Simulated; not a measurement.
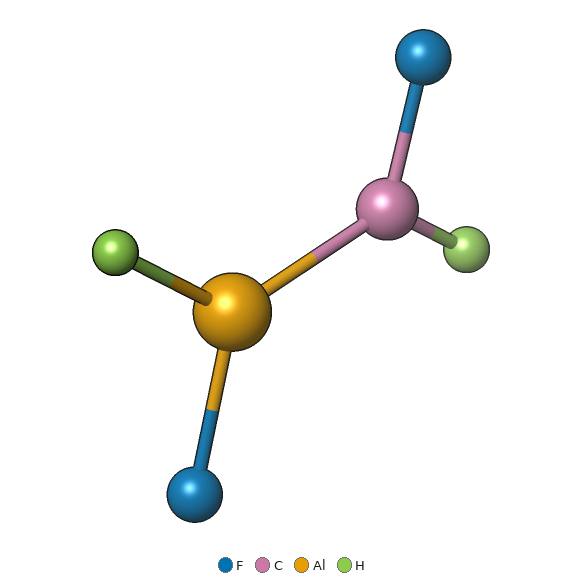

Simulated data, not a measurement (program: the program).

Rendered structure (ball-and-stick style).

State: charge −1, singlet.

Question: Which formula does it have?

Answer: CH2AlF2(-), 6 atoms: 1 carbon, 2 hydrogen, 1 aluminium and 2 fluorine.

Question: Count the bonded pairs by element.

Answer: 1 C–F, 1 C–Al, 1 C–H, 1 Al–F, 1 Al–H. Sticks follow a distance rule.

The PBE0-D4/def2-TZVPD run behind this (6 atoms in its input) took 23 s (wall time) on 2 threads of Arm Neoverse V1. The host was shared, so the time is rough. The program was a development build.
